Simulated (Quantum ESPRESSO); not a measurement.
# Pair distribution of 56MgO–44SiO₂ (mol %) glass

A 56MgO–44SiO₂ (mol %) glass at 2.62 g/cm³. The cell comes from a melt at 4000 K, run with the pair potential of Pedone and co-workers (2006) and cooled to 300 K at 30 K/ps; the structure is a snapshot at 300 K. g(r) compares the number of pairs at each distance with that of a uniform spread of atoms, here smoothed by 0.07 Å.

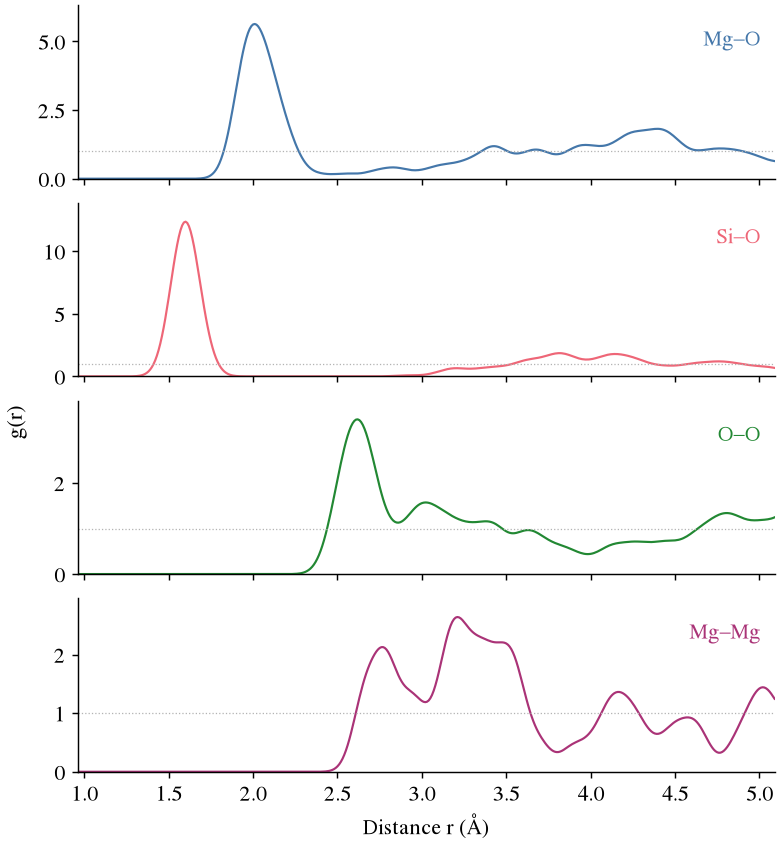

g(r) of Mg–O peaks at 2.0 Å. Counted to 2.5 Å, a Mg atom has 4.2 O neighbours on average, and 0.1 Å less or more makes that 4.1 or 4.3. The Si–O bonds average 1.61 Å, with a spread of 0.05 Å, and no Si–O pair lies between 1.73 and 2.91 Å, so neighbours can be counted without a choice of cutoff: every Si atom has four. The curves end at 5.1 Å, half the width of the periodic box.

Values given without a source come from calculations.

Run time: 3.9 min on 2 MPI ranks of Arm Neoverse V1, shared host (Quantum ESPRESSO's pw.x, SCF, PBE, Mg19Si15O49, 83 atoms, k-mesh 1×1×1).

[This study's Quantum ESPRESSO runs used version 7.5.]
